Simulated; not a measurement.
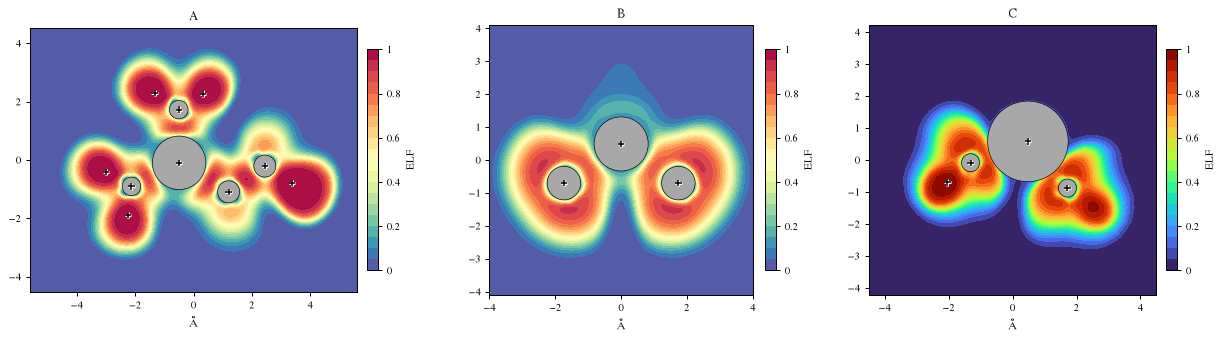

The ELF of 3 systems, each on a plane through atoms (crosses mark nuclei in the plane; grey discs cover the cores).

These are results of an electronic-structure code, RKS PBE0-D4/def2-TZVPP, not measurements.

System 1: Cl$_{3}$FGe, the plane of atoms Cl3, Ge2 and Cl4. Geometry: PBE0-D4/def2-TZVP.

| atom | x (Å) | y (Å) | z (Å) |
| --- | --- | --- | --- |
| F | -0.9637 | 0.2006 | 1.4324 |
| Ge | -0.0129 | -0.0097 | 0.0255 |
| Cl | 1.4738 | -1.4353 | 0.4663 |
| Cl | -1.2858 | -0.6854 | -1.5107 |
| Cl | 0.8385 | 1.8561 | -0.4549 |

System 2: C$_{2}$H$_{9}$GaN$_{2}$ (SMILES C[CH2][Ga]([NH2])[NH2]), the plane of atoms C2, Ga3 and N4. Geometry: PBE0-D4/def2-TZVP.

```yaml
atoms:
  - { symbol: C, position_ang: [-1.2921, 1.4660, 0.7382] }
  - { symbol: C, position_ang: [0.1540, 1.2377, 0.3104] }
  - { symbol: Ga, position_ang: [0.5308, -0.5925, -0.3031] }
  - { symbol: N, position_ang: [-0.7573, -1.8820, -0.2386] }
  - { symbol: N, position_ang: [2.1457, -1.1095, -0.9738] }
  - { symbol: H, position_ang: [-1.9902, 1.2781, -0.0822] }
  - { symbol: H, position_ang: [-1.4601, 2.4932, 1.0760] }
  - { symbol: H, position_ang: [-1.5785, 0.8048, 1.5606] }
  - { symbol: H, position_ang: [0.4298, 1.9262, -0.4948] }
  - { symbol: H, position_ang: [0.8372, 1.4635, 1.1358] }
  - { symbol: H, position_ang: [-0.6542, -2.8053, -0.6225] }
  - { symbol: H, position_ang: [-1.7150, -1.6845, -0.0068] }
  - { symbol: H, position_ang: [2.3840, -2.0652, -1.1761] }
  - { symbol: H, position_ang: [2.9659, -0.5308, -0.9233] }
```

System 3: BrH$_{3}$HfO$_{3}$ (SMILES [OH][Hf]([OH])([OH])[Br]), the plane of atoms O1, Hf2 and O3. Geometry: PBE0-D4/def2-TZVP; core potentials replace the inner electrons of Hf.

```xyz
8

O     1.1421    0.1900    1.4263
Hf    0.2003    0.0132   -0.2305
O    -0.7076   -1.6709   -0.2865
O    -1.0623    1.4395   -0.4168
Br    1.8636    0.1225   -2.1458
H     1.5070   -0.0372    2.2752
H    -1.4110   -2.3036   -0.3882
H    -1.5320    2.2466   -0.2336
```

Q: Which map belongs to which system?

A: Panel A is system 2, C$_{2}$H$_{9}$GaN$_{2}$: the plane holds C, Ga, N and H. C–C (1.53 Å): the ELF peaks at about 0.95 between the atoms; localised, covalent bonding. Panel B is system 1, Cl$_{3}$FGe: the plane holds Ge and Cl. Ge–Cl (2.11 Å): the ELF peaks at about 0.80 in the valence shell of Cl, 0.9 Å from its nucleus, and is about 0.70 at the midpoint. Panel C is system 3, BrH$_{3}$HfO$_{3}$: the plane holds O, Hf and H. Hf–O (1.91 Å): the ELF peaks at about 0.80 in the valence shell of O, 0.5 Å from its nucleus, and drops to about 0.20 between the two atoms.

Time and hardware: 3 timed runs behind this (PBE0-D4/def2-TZVPP single point; inputs of 5 to 14 atoms) took 3.3 to 4.6 s of wall time each, on 4 threads of Arm Neoverse V1 or Arm Neoverse V2. Launch command: `dft run in.yaml --threads 4 --pin off --events-out ev --progress --plain --max-ram 10444MiB`. The hosts were shared, so the times are rough. The program was a development build.
